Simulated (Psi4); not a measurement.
Single-point calculation, with input and output: GeCl2

The run: single-point calculation of GeCl2, SMILES Cl[Ge]Cl. Method and program: BHLYP/aug-cc-pVDZ, RKS (Psi4 1.11).

The geometry comes from this level: PBE0-D4/def2-TZVP.

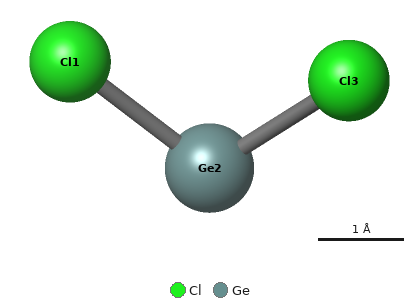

Fig. 1: The input geometry (ball-and-stick view, seen at a tilt; atoms are numbered from 1 in the order of the input). Sticks mark near contacts. Bond lengths as drawn: Cl–Ge 2.18 Å.

### Summary

```csv
quantity,value
outcome,converged
total energy,−2997.458751 hartree
basis functions,90
HOMO,−9.18 eV
LUMO,−2.35 eV
dipole moment,2.18 D
hardware,"1 thread of Intel Xeon @ 2.50GHz (Skylake/Cascade Lake), 189 GiB of memory available, shared host"
wall time,1.7 min
peak memory,0.96 GiB
```

### Input (cl2ge.dat)
```
memory 2200 mb

molecule mol {
  0 1
  Cl
  Ge 1 R2
  Cl 2 R3 1 A3

  R2 = 2.181625
  R3 = 2.18156
  A3 = 99.98869
  symmetry c1
}

set {
  basis                aug-cc-pVDZ
  puream               true
  e_convergence        1e-09
  d_convergence        1e-08
  scf_type             pk
  dft_radial_points    99
  dft_spherical_points 590
}

E = energy('bhhlyp')
print_variables()
```

Command:
```bash
psi4 cl2ge.dat cl2ge.out -n 1
```

### The program's output
```
Psi4 1.11 release

   => Loading Basis Set <=

    Name: AUG-CC-PVDZ
    Role: ORBITAL
    Keyword: BASIS

         ---------------------------------------------------------
                                   SCF
                              RKS Reference
                        1 Threads,   2098 MiB Core
         ---------------------------------------------------------

  ==> Geometry <==

    Molecular point group: c1
    Full point group: Cs

    Geometry (in Angstrom), charge = 0, multiplicity = 1:

       Center              X                  Y                   Z               Mass
    ------------   -----------------  -----------------  -----------------  -----------------
         CL          -0.522249974772     1.743301593874     0.000000000000    34.968852682000
         GE          -0.522249974772    -0.438323406126     0.000000000000    73.921177761000
         CL           1.626241963638    -0.816723226671     0.000000000000    34.968852682000

  Running in c1 symmetry.

  Rotational constants: A =      0.23849  B =      0.08632  C =      0.06338 [cm^-1]
  Rotational constants: A =   7149.72295  B =   2587.75148  C =   1900.05183 [MHz]
  Nuclear repulsion =  309.669421172529894

  Charge       = 0
  Multiplicity = 1
  Electrons    = 66
  Nalpha       = 33
  Nbeta        = 33

  ==> Algorithm <==

  SCF Algorithm Type is PK.
  DIIS enabled.
  MOM disabled.
  Fractional occupation disabled.
  Guess Type is SAD.
  Energy threshold   = 1.00e-09
  Density threshold  = 1.00e-08
  Integral threshold = 1.00e-12

  ==> Primary Basis <==

  Basis Set: AUG-CC-PVDZ
    Blend: AUG-CC-PVDZ
    Number of shells: 36
    Number of basis functions: 90
    Number of Cartesian functions: 97
    Spherical Harmonics?: true
    Max angular momentum: 2

  ==> DFT Potential <==

   => LibXC <=

    Version 7.1.2

   => Composite Functional: BHANDHLYP <=

    BHandHLYP Hyb-GGA Exchange-Correlation Functional

    Defined through Gaussian implementation.

    Deriv               =              1
    GGA                 =           TRUE
    Meta                =          FALSE

    Exchange Hybrid     =           TRUE
    MP2 Hybrid          =          FALSE

   => Exchange Functionals <=

    0.5000         Becke 88

   => Exact (HF) Exchange <=

    0.5000               HF

   => Correlation Functionals <=

    1.0000   Lee, Yang & Parr

   => LibXC Density Thresholds  <==

    XC_HYB_GGA_XC_BHANDHLYP:  1.00E-15

   => Molecular Quadrature <=

    Radial Scheme          =       TREUTLER
    Pruning Scheme         =           NONE
    Nuclear Scheme         =       TREUTLER

    Blocking Scheme        =         OCTREE
    BS radius alpha        =              1
    Pruning alpha          =              1
    Radial Points          =             99
    Spherical Points       =            590
    Total Points           =         171206
    Total Blocks           =           1437
    Max Points             =            256
    Max Functions          =             90
    Weights Tolerance      =       1.00E-15

  ==> Integral Setup <==

  Using in-core PK algorithm.
   Calculation information:
      Number of atoms:                   3
      Number of AO shells:              36
      Number of primitives:            199
      Number of atomic orbitals:        97
      Number of basis functions:        90

      Integral cutoff                 1.00e-12
      Number of threads:                 1

  Performing in-core PK
  Using 16773120 doubles for integral storage.
  We computed 219988 shell quartets total.
  Whereas there are 222111 unique shell quartets.

  ==> DiskJK: Disk-Based J/K Matrices <==

    J tasked:                  Yes
    K tasked:                  Yes
    wK tasked:                  No
    Memory [MiB]:             1171
    Schwarz Cutoff:          1E-12

  Cached 100.0% of DFT collocation blocks in 0.393 [GiB].

  Minimum eigenvalue in the overlap matrix is 2.9344479482E-03.
  Reciprocal condition number of the overlap matrix is 5.7477457892E-04.
    Using symmetric orthogonalization.

  ==> Pre-Iterations <==

  SCF Guess: Superposition of Atomic Densities via on-the-fly atomic UHF (no occupation information).

   -------------------------
    Irrep   Nso     Nmo
   -------------------------
     A         90      90
   -------------------------
    Total      90      90
   -------------------------

  ==> Iterations <==

                        Total Energy        Delta E     RMS |[F,P]|

   @RKS iter SAD: -2993.34976289694532   -2.99335e+03   0.00000e+00
   @RKS iter   1: -2996.95127908620952   -3.60152e+00   1.16188e-02 DIIS/ADIIS
   @RKS iter   2: -2997.26829303708155   -3.17014e-01   7.47045e-03 DIIS/ADIIS
   @RKS iter   3: -2997.44980141117367   -1.81508e-01   1.32733e-03 DIIS/ADIIS
   @RKS iter   4: -2997.45803070360489   -8.22929e-03   3.63833e-04 DIIS/ADIIS
   @RKS iter   5: -2997.45874179361908   -7.11090e-04   3.34481e-05 DIIS
   @RKS iter   6: -2997.45875012475653   -8.33114e-06   1.22171e-05 DIIS
   @RKS iter   7: -2997.45875103376147   -9.09005e-07   2.73382e-06 DIIS
   @RKS iter   8: -2997.45875109917279   -6.54113e-08   4.19500e-07 DIIS
   @RKS iter   9: -2997.45875110113184   -1.95905e-09   1.40033e-07 DIIS
   @RKS iter  10: -2997.45875110134239   -2.10548e-10   1.55321e-08 DIIS
   @RKS iter  11: -2997.45875110134875   -6.36646e-12   2.78062e-09 DIIS
  Energy and wave function converged.

  ==> Post-Iterations <==

   Electrons on quadrature grid:
      Ntotal   =   65.9999996916 ; deviation = -3.084e-07

    Orbital Energies [Eh]
    ---------------------

    Doubly Occupied:

       1A   -401.352116     2A   -102.808383     3A   -102.808373
       4A    -50.802519     5A    -45.160073     6A    -45.158906
       7A    -45.158347     8A     -9.886816     9A     -9.886806
      10A     -7.535327    11A     -7.535316    12A     -7.532209
      13A     -7.532198    14A     -7.530992    15A     -7.530981
      16A     -6.688324    17A     -4.785598    18A     -4.782109
      19A     -4.779144    20A     -1.470571    21A     -1.468964
      22A     -1.466164    23A     -1.466158    24A     -1.462688
      25A     -0.948874    26A     -0.922566    27A     -0.594495
      28A     -0.455883    29A     -0.423224    30A     -0.415916
      31A     -0.389123    32A     -0.375950    33A     -0.337324

    Virtual:

      34A     -0.086439    35A      0.002289    36A      0.002642
      37A      0.026434    38A      0.041332    39A      0.061149
      40A      0.063692    41A      0.090921    42A      0.095531
      43A      0.114401    44A      0.115300    45A      0.121490
      46A      0.152905    47A      0.167725    48A      0.173929
      49A      0.185361    50A      0.209646    51A      0.212527
      52A      0.225051    53A      0.263357    54A      0.363074
      55A      0.364280    56A      0.382095    57A      0.382453
      58A      0.402547    59A      0.407470    60A      0.412315
      61A      0.434645    62A      0.452426    63A      0.454635
      64A      0.482969    65A      0.525130    66A      0.619082
      67A      0.637864    68A      0.651938    69A      0.663525
      70A      0.703507    71A      0.722155    72A      0.809768
      73A      0.812906    74A      0.836336    75A      0.849290
      76A      0.872475    77A      0.990143    78A      0.990851
      79A      1.206416    80A      1.228277    81A      1.250079
      82A      1.270385    83A      1.294295    84A      1.302091
      85A      1.306889    86A      1.318443    87A      1.338161
      88A      1.395491    89A      1.439413    90A      1.454861

    Final Occupation by Irrep:
              A
    DOCC [    33 ]
    NA   [    33 ]
    NB   [    33 ]

  @RKS Final Energy: -2997.45875110134875

   => Energetics <=

    Nuclear Repulsion Energy =            309.6694211725298942
    One-Electron Energy =               -4782.1719420721010465
    Two-Electron Energy =                1544.3409487054707370
    DFT Exchange-Correlation Energy =     -69.2971789072482238
    Empirical Dispersion Energy =           0.0000000000000000
    VV10 Nonlocal Energy =                  0.0000000000000000
    Total Energy =                      -2997.4587511013487529

Computation Completed

Properties will be evaluated at   0.000000,   0.000000,   0.000000 [a0]

Properties computed using the SCF density matrix

 Multipole Moments:

 ------------------------------------------------------------------------------------
     Multipole            Electronic (a.u.)      Nuclear  (a.u.)        Total (a.u.)
 ------------------------------------------------------------------------------------

 L = 1.  Multiply by 2.5417464519 to convert [e a0] to [Debye]
 Dipole X            :         -4.5427446            3.8850211           -0.6577235
 Dipole Y            :         -3.8128925            3.2606908           -0.5522017
 Dipole Z            :         -0.0000000            0.0000000           -0.0000000
 Magnitude           :                                                    0.8587939

 ------------------------------------------------------------------------------------

	total time  =         98 seconds =       1.63 minutes

  Variable Map:
  ----------------------------------------------------------------------------
  "CURRENT ENERGY"              =>   -2997.458751101349
  "CURRENT REFERENCE ENERGY"    =>   -2997.458751101349
  "DD SOLVATION ENERGY"         =>       0.000000000000
  "DFT FUNCTIONAL TOTAL ENERGY" =>   -2997.458751101349
  "DFT TOTAL ENERGY"            =>   -2997.458751101349
  "DFT VV10 ENERGY"             =>       0.000000000000
  "DFT XC ENERGY"               =>     -69.297178907248
  "GRID ELECTRONS ALPHA"        =>      32.999999845795
  "GRID ELECTRONS BETA"         =>      32.999999845795
  "GRID ELECTRONS TOTAL"        =>      65.999999691590
  "NUCLEAR REPULSION ENERGY"    =>     309.669421172530
  "ONE-ELECTRON ENERGY"         =>   -4782.171942072101
  "PCM POLARIZATION ENERGY"     =>       0.000000000000
  "PE ENERGY"                   =>       0.000000000000
  "SCF ITERATION ENERGY"        =>   -2997.458751101349
  "SCF ITERATIONS"              =>      11.000000000000
  "SCF TOTAL ENERGY"            =>   -2997.458751101349
  "TWO-ELECTRON ENERGY"         =>    1544.340948705471
  "XC GRID RADIAL POINTS"       =>      99.000000000000
  "XC GRID SPHERICAL POINTS"    =>     590.000000000000
  "XC GRID TOTAL POINTS"        =>  171206.000000000000

  Array Variable Map:
  ----------------------------------------------------------------------------
  "CURRENT DIPOLE"              =>      -0.657723540294 ... -0.000000000000 1 by 3
  "SCF DIPOLE"                  =>      -0.657723540294 ... -0.000000000000 1 by 3
  "SCF TOTAL ENERGIES"          =>   -2993.349762896945 ... -2997.458751101349 1 by 12

    Psi4 run time: 0:01:37.78
```

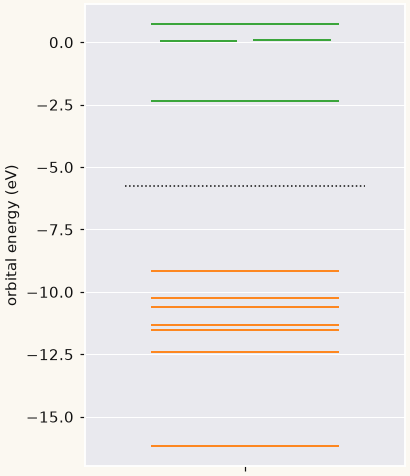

Fig. 2: Orbital energies near the frontier; the dotted line parts filled from empty levels, and levels within 0.02 eV of each other stand side by side. Highest filled −9.18 eV, lowest empty −2.35 eV, 6.83 eV apart.
